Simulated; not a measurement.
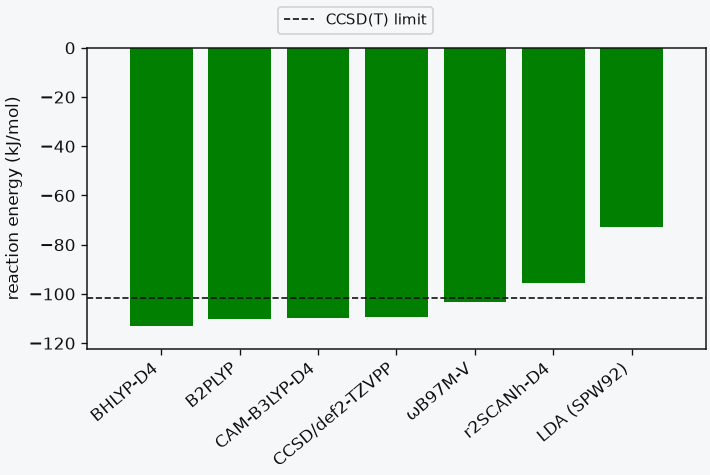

Electronic reaction energy of CH₈S₂Si₂ ([SiH3][SiH2]SCS) + AlH₂O₂Br ([OH][Al]([OH])[Br]) → AlSiH₄O₂Br ([OH][Al]([Br])[O][SiH3]) + CH₆S₂Si ([SiH3]SCS) (SMILES in brackets) at several levels (functionals in def2-TZVPP unless a basis is named), isolated molecules at PBE0-D4 triple-zeta geometries, minima by their frequencies, no zero-point or thermal terms. The line is frozen-core CCSD(T) at the basis limit (MP2 extrapolated from triple and quadruple zeta, plus CCSD(T) less MP2 in a smaller set). B2PLYP holds a correlation term that converges slowly with the basis, so part of the distance to the limit is basis error. No dispersion term is added to B2PLYP. The distance of CCSD/def2-TZVPP to the limit includes basis error.

Which level comes closest to the line (CCSD(T) limit), and which misses most?

Answer. Closest ωB97M-V (−103.3 kJ/mol), against −101.8 kJ/mol; farthest LDA (SPW92) (−72.6 kJ/mol).

What range do the values span, the line included?

Answer. From −113.2 kJ/mol (BHLYP-D4) to −72.6 kJ/mol (LDA (SPW92)).

Known limits of this run: no scalar relativity up to krypton; outer-core shells are correlated without core-valence functions, which makes the correlated values less sure; one conformer of each flexible molecule.
